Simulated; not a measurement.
# HfSi seen along its three axes

HfSi in the tetragonal space group P4/mmm, a = 3.449 Å and c = 2.795 Å. Cell and atoms were relaxed with LDA.

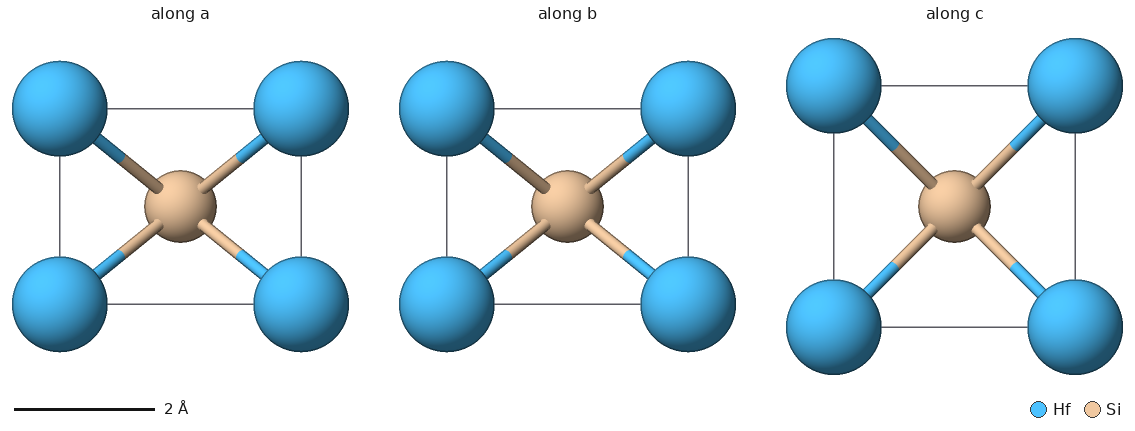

Down c the outline of the cell is a square, 3.45 Å on a side. The other two views show the cell's height c = 2.79 Å.

Atoms that lie behind one another merge in such a view: the 9 balls drawn show at 5 places down a, 5 places down b and 5 places down c.

The structure was constructed for the calculation and doesn't come from an experiment.

Cost of the run (cell relaxation, LDA, HfSi, 2 atoms, k-mesh 12×12×16, cutoff 420 eV): 9 s of wall time on 4 threads of Arm Neoverse V2, shared host.
